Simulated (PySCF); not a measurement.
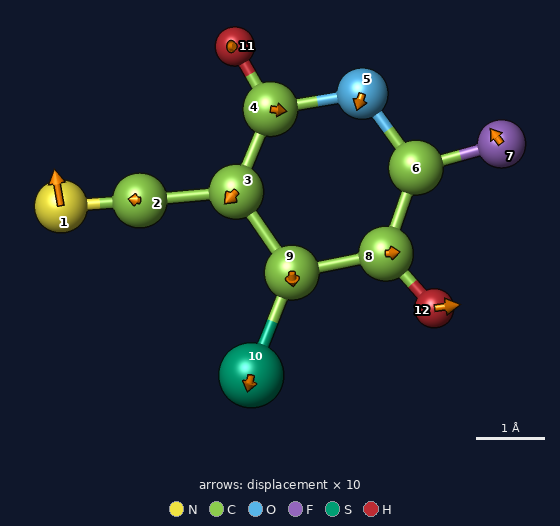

This is a relaxation of C₆H₂FNOS. The starting structure is drawn; orange arrows show the displacements, 10 times their true length. The two geometries are superimposed by the best rigid fit.

Style: ball-and-stick. Shown face on.

The start comes from GFN2-xTB. Its atoms were then displaced at random by about 0.01 Å.

These are results of PBE0-D3(BJ)/def2-SVP geometry optimisation, gas phase in PySCF 2.14.0, density-fitted response routines, not measurements. 

**Which element moves most?**

Nitrogen: up to 0.058 Å, against 0.041 Å for hydrogen.

**What did the optimiser do to the structure, and how much energy did it gain?**

Over 8 geometry steps the energy falls by 0.121 eV. The largest move after the best rigid fit is that of N1, 0.058 Å. Largest moves by element: N 0.058 Å, H 0.041 Å, F 0.030 Å, C 0.030 Å, O 0.028 Å, S 0.028 Å. Near-neighbour distances that change, for instance: C4–O5 1.380 → 1.342 Å, C3–C4 1.324 → 1.357 Å, C8–C9 1.420 → 1.445 Å, C4–H11 1.067 → 1.090 Å. Bond angles that change, for instance: C3–C4–H11 128.0° → 124.9°, O5–C4–H11 110.0° → 112.4°, C4–C3–C9 123.1° → 121.1°.

Timing: the PBE0-D3(BJ)/def2-SVP geometry optimisation behind this (12 atoms in its input) needed 88 s (wall time) on one thread of Arm Neoverse V2, with a peak memory of 0.61 GiB. The host was shared with other jobs.
